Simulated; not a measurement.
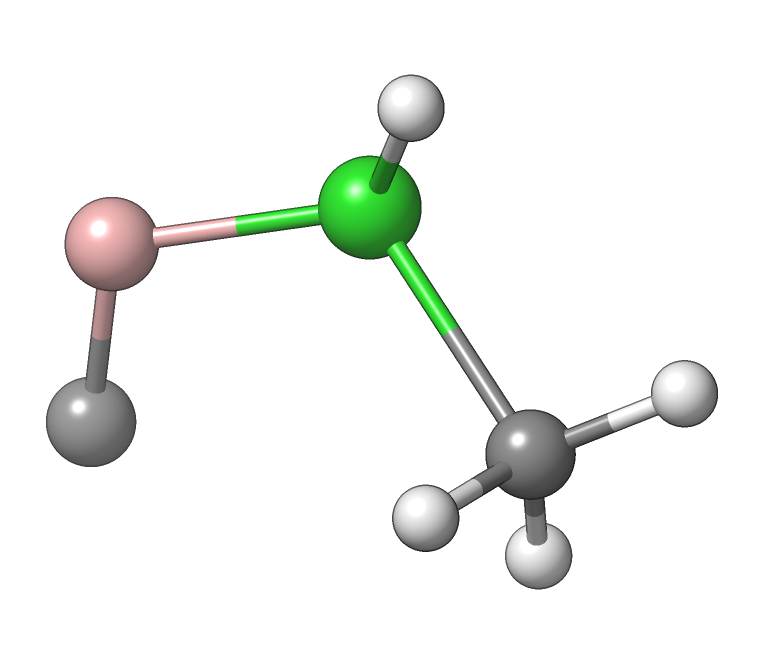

Rendered structure (ball-and-stick style). Colours: carbon grey, boron pink, chlorine green, hydrogen white.

Count the atoms of each element.

C2H4BCl, 8 atoms: 2 carbon, 4 hydrogen, 1 boron and 1 chlorine.

How many sets of symmetry-equivalent atoms are there?

8: 1 C, 1 C, 1 B, 1 Cl, 1 H, 1 H, 1 H, 1 H.

The parts below concern this one geometry. Atoms keep their numbers from picture to picture. Computed geometry: PBE0-D4/def2-TZVP optimisation. No frequency run is at hand to confirm it as a minimum.

### Electronic properties

No frequency run is at hand to confirm it as a minimum. Level of theory: RKS PBE0-D4/def2-TZVPP.

What is the dispersion correction?

−13.4 kJ/mol.

Give the HOMO energy (Kohn–Sham orbital) at this level.

−5.83 eV.

Give the HOMO–LUMO gap at this level.

3.31 eV.

### Charges

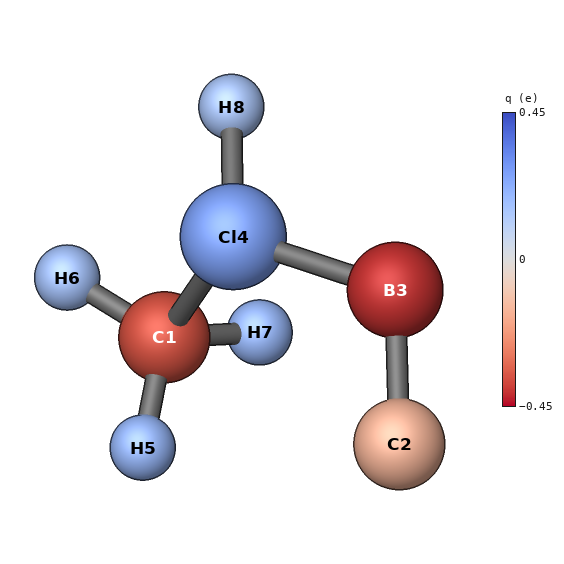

Atoms are coloured by their Mulliken charges. No frequency run is at hand to confirm it as a minimum. Level of theory: RKS PBE0-D4/def2-TZVP.

Which atom carries the highest charge (most positive or least negative)?

Cl4 (0.25 e).

And the lowest?

B3 (−0.40 e).

List the Mulliken charges.

```csv
atom,value (e)
C1,−0.35
C2,−0.15
B3,−0.40
Cl4,0.25
H5,0.18
H6,0.15
H7,0.18
H8,0.14
```

### Dipole moment

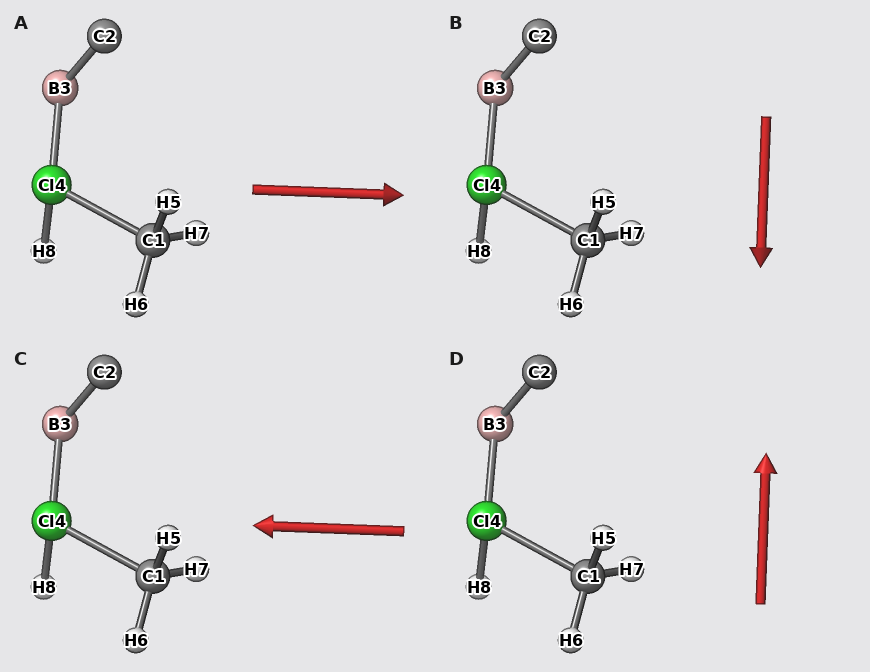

The same molecule four times, each with an arrow. No frequency run is at hand to confirm it as a minimum. Level of theory: RKS PBE0-D4/def2-TZVP.

Which arrow points along the dipole moment, from the negative to the positive end?

B. The dipole moment is 7.59 D; it points from the side of C2 to the side of H6 (the outermost atoms at the two ends).

Mulliken values depend strongly on the basis set and can even reverse the polarity of a bond.

Wall times with 8 atoms in the input: PBE0-D4/def2-TZVPP, 3.5 s; PBE0-D4/def2-TZVP, 87 s. They ran on 2 threads of Arm Neoverse V1. Launch command: `dft run in.yaml --threads 2 --pin off --events-out ev --progress --plain --max-ram 4352MiB`. Each time covers all that its run computed. The hosts were shared, and the program was a development build.
